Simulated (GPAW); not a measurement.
# Quasiparticle gap of InSe (GaSe-type monolayer) in GPAW, part 2 of 2

Aim: the G0W0 gap of InSe (GaSe-type monolayer) on PBE, step by step.

GPAW 26.7.0; PBE and many-body steps on it, plane waves. Known limits of the many-body steps: not at the basis limit; no spin-orbit coupling.

So far. Step 3 (Ground state): The gap is indirect, with the least direct gap 0.06 eV higher. Step 4 (Empty states on the mesh, 6×6×1 mesh, 251 bands): On this mesh the gap is 1.460 eV.

## Step 5: Screening and self-energy, 6×6×1 mesh, 112 bands, screening to 36 eV

G0W0 replaces the xc potential by the self-energy, built once from these orbitals. Only a window of levels is corrected, while the sums run over the empty bands that the input names.

This step: G0W0 on PBE, plane waves, PAW.

run.py reads:

```python
import json
import numpy as np
from gpaw.mpi import world
from gpaw.response.g0w0 import G0W0

gw = G0W0('full.gpw',
    filename='gw',
    kpts=[0, 1],
    bands=(17, 21),
    ecut=36,
    nbands=112,
    truncation='2D',
    integrate_gamma='sphere',
    q0_correction=True,
    frequencies={'type': 'nonlinear', 'domega0': 0.15, 'omega2': 15.0},
    eta=0.1,
    nblocksmax=True)
gw.calculate()
res = {mode: {k: v for k, v in r.items() if k != 'sigma_eskwn'}
       for mode, r in gw.all_results.items()}

if world.rank == 0:
    with open('result.json', 'w') as f:
        json.dump(res, f, default=lambda x: x.tolist())
```

Launch:

```bash
$ mpirun -n 4 gpaw python run.py
```

Numbers of over 12 decimals in the logs are rounded to 6 here.

The program printed:

```text
Using integrator: PointIntegrator
NonLinearFrequencyDescriptor(from 0.000 to 47.511 eV, 138 points)
Nonperiodic BCs:  [False False  True]
Using integrator: PointIntegrator
NonLinearFrequencyDescriptor(from 0.000 to 47.511 eV, 138 points)
Nonperiodic BCs:  [False False  True]
Applying analytical 2D correction to W:
    Evaluating Gamma point contribution to W on a 25x25x1 grid
  ___  _ _ _
 |   || | | |
 | | || | | |
 |__ ||_____|
 |___|

BZ k-points: Symmetries present (total): 12

  [... matrices ...]
36 k-points: 6 x 6 x 1 Monkhorst-Pack grid + [1/12,1/12,0.000000]
7 k-points in the irreducible part of the Brillouin zone
       k-points in crystal coordinates                weights
   0:     0.00000000    0.00000000    0.00000000          1/36
   1:     0.16666667    0.00000000    0.00000000          6/36
   2:     0.33333333   -0.16666667    0.00000000          6/36
   3:     0.33333333    0.00000000    0.00000000          6/36
   4:     0.33333333    0.33333333    0.00000000          2/36
   5:     0.50000000    0.33333333    0.00000000         12/36
   6:     0.50000000    0.50000000    0.00000000          3/36

Distributing spins, k-points and bands (1 x 2 x 4) over 1 process
Number of blocks: 4

Quasi particle states:
k-points (IBZ indices): [0, 1]
Band range: (17, 21)
  [... matrices ...]
Computational parameters:
Plane wave cut-off: 36 eV
Number of bands: 112
Coulomb cutoff: 2D
Broadening: 0.1 eV

fxc modes: GW
Kernel: RPA
Using full-frequency real axis integration
Summing all q:

Calculating screened Coulomb potential
2D Coulomb truncation
NonLinearFrequencyDescriptor(from 0.000 to 47.511 eV, 138 points)
Removing empty qpoint cache files...

Calculating chi0 body with:
    Ground state adapter containing:
    Number of spins: 1
    Number of kpoints: 36
    Number of irreducible kpoints: 7
    Number of completely occupied states: 19
    Number of partially occupied states: 19
    Occupied states memory: 9.27734375 M / cpu

    Linear response parametrization:
    q_c: [1.3877787807814457e-17, 1.3877787807814457e-17, 0.0]
    Number of frequency points: 138
    Planewave cutoff: 36.0
    Number of bands: 112
    Number of planewaves: 93
    Broadening (eta): 0.1
    comm.size: 4
    kncomm.size: 1
    blockcomm.size: 4

    Memory estimate of potentially large arrays:
        chi0_wGG: 4.553078 M / cpu
Integrating chi0 body.

Symmetries of q_c:
    Direct symmetries (Uq -> q): 12
    Indirect symmetries (TUq -> q): 12
In total 24 allowed symmetries.

  [... matrices ...]
7 groups of equivalent kpoints. 80.555556% reduction.

Integral kind: spectral function
Integrating chi0 head and wings.

Symmetries of q_c:
    Direct symmetries (Uq -> q): 12
    Indirect symmetries (TUq -> q): 12
In total 24 allowed symmetries.

  [... matrices ...]
7 groups of equivalent kpoints. 80.555556% reduction.

Integral kind: spectral function wings

Calculating chi0 body with:
    Ground state adapter containing:
    Number of spins: 1
    Number of kpoints: 36
    Number of irreducible kpoints: 7
    Number of completely occupied states: 19
    Number of partially occupied states: 19
[... the further q-points ...]

Results:
f:      Occupation numbers
eps:     KS-eigenvalues [eV]
vxc:     KS vxc [eV]
exx:     Exact exchange [eV]
sigma:   Self-energies [eV]
dsigma:  Self-energy derivatives
Z:       Renormalization factors
qp:      QP-energies [eV]

k-point 0 (0): (0.000, 0.000, 0.000)                GW
band       f     eps     vxc     exx   sigma  dsigma       Z      qp
                                                                   GW
  17   1.000  -1.375 -15.545 -17.810   1.988  -0.339   0.747  -1.581
  18   1.000  -0.955 -13.315 -15.303   1.461  -0.330   0.752  -1.352
  19   0.000   0.570 -13.223  -9.971  -1.995  -0.292   0.774   1.544
  20   0.000   1.776 -11.982  -8.086  -2.683  -0.286   0.778   2.720

k-point 1 (1): (0.167, 0.000, 0.000)                GW
band       f     eps     vxc     exx   sigma  dsigma       Z      qp
                                                                   GW
  17   1.000  -1.638 -15.224 -17.599   2.038  -0.350   0.741  -1.887
  18   1.000  -0.890 -13.585 -15.557   1.496  -0.329   0.752  -1.247
  19   0.000   1.484 -14.345 -10.700  -2.129  -0.305   0.766   2.646
  20   0.000   2.476 -11.501  -7.449  -2.850  -0.295   0.772   3.404
```

It took 39 s on 4 MPI ranks of Arm Neoverse V2, shared host; peak memory 1.8 GiB.

Numbers from this step:

* G0W0 gap on the points computed: 2.791 eV
* least direct G0W0 gap on the computed points: 2.895 eV
* Z at the valence top: 0.7522
* Z at the conduction bottom: 0.7738
* starting gap on the mesh: 1.460 eV
* k of the valence top: 0.1667, 0, 0
* k of the conduction bottom: 0, 0, 0

The gap on the mesh goes from 1.46 eV to 2.79 eV, a correction of +1.33 eV.

Limits: finite bands, cutoff and mesh; no spin-orbit coupling. v1 is the top filled band, c1 the lowest empty one. The levels before and after the correction (eV, zero at the valence-band top of each column):

|  | conduction bottom | valence top |
| --- | --- | --- |
| Kohn-Sham | 1.46 | 0.00 |
| G0W0 | 2.79 | 0.00 |

|  | level | energy (eV) |
| --- | --- | --- |
| Kohn-Sham | Γ v2 | -0.485 |
| Kohn-Sham | Γ v1 | -0.066 |
| Kohn-Sham | Γ c1 | 1.460 |
| Kohn-Sham | Γ c2 | 2.666 |
| Kohn-Sham | (0.167 0 0) v2 | -0.748 |
| Kohn-Sham | (0.167 0 0) v1 | 0.000 |
| Kohn-Sham | (0.167 0 0) c1 | 2.374 |
| Kohn-Sham | (0.167 0 0) c2 | 3.366 |
| G0W0 | Γ v2 | -0.334 |
| G0W0 | Γ v1 | -0.105 |
| G0W0 | Γ c1 | 2.791 |
| G0W0 | Γ c2 | 3.968 |
| G0W0 | (0.167 0 0) v2 | -0.640 |
| G0W0 | (0.167 0 0) v1 | 0.000 |
| G0W0 | (0.167 0 0) c1 | 3.893 |
| G0W0 | (0.167 0 0) c2 | 4.652 |

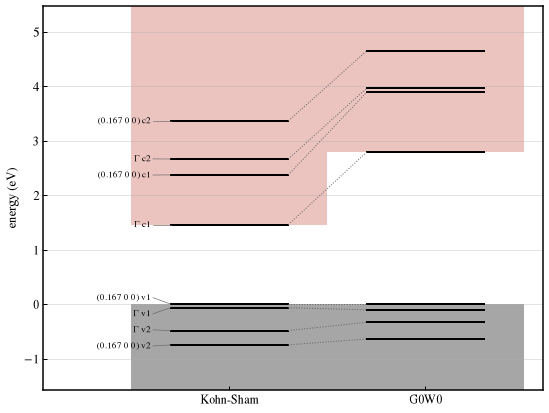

Levels before and after the correction. Shaded: valence and conduction bands.

## Step 6: Where the time went

Times are wall times on 4 MPI ranks of Arm Neoverse V2, shared host, good to a factor of about two.

| step | time | share | memory (GiB) |
| --- | --- | --- | --- |
| relaxation | 1.9 min | 42 % | 1.3 |
| ground state | 8.6 s | 3 % | 0.82 |
| empty states on the mesh | 1.8 min | 40 % | 1.3 |
| screening and self-energy | 39 s | 14 % | 1.8 |

## Step 7: Outcome

| Item | Value |
| --- | --- |
| PBE gap | 1.46 eV, indirect |
| G0W0 gap on the mesh | 2.79 eV |
| GW settings | 6×6×1 mesh, 112 bands, screening to 36 eV, full frequency, Hilbert transform |
| known limits | not at the basis limit; no spin-orbit coupling |

In words: G0W0 moves the gap on the mesh from 1.46 eV to 2.79 eV (+1.33 eV), with Z of 0.75 and 0.77 at the edges. Only 2 of the mesh's irreducible points were corrected, so a valley elsewhere could overtake. Against experiment, by G0W0@PBE: the direct gap of 2.90 eV lies +0.06 eV from the measured 2.84 ± 0.05 eV (exciton, 300 K, 2019). An exciton line or allowed optical edge lies below the quasiparticle gap by the binding energy; a forbidden edge can push the onset above it. The computed sheet is free-standing; a substrate or cover screens it further and lowers both gap and binding, while the exciton line moves little. The calculation has static nuclei and no excitons; a measured gap holds zero-point and thermal motion, which mostly lowers it. Bands and cutoff are finite, so the gap is not at the basis limit. The miss can reach some tenths of an eV and take either sign; the mesh is an error of its own. These stock PAW sets were not made for GW; the filled d or f shell of Se lies in the frozen core, which bears on start and correction. In the G0W0 run levels were corrected at 2 k points alone, so a gap called «on the mesh» is the least over those, and an edge elsewhere would be missed. Mesh or cutoff lie under what a gap needs, so these runs test behaviour and cost; their gaps are not to be quoted. The many-body steps are scalar-relativistic: spin-orbit coupling is not in them.

[Paths, hosts, dates, memory and timing lines, banners, echoed tables and standing remarks are left out of the program output.]

[Logs are printed without paths, hosts, clocks, repeated set-up lines and the standing remarks that a program may print on its own settings, such as how far it seeks lower states.]

[Runs of the session that timed out or met a known fault of the program may be left out.]

[Hosts, paths, dates, database ids (printed as entryN), source tags and the programs' standing remarks are cut or masked in the printed files.]
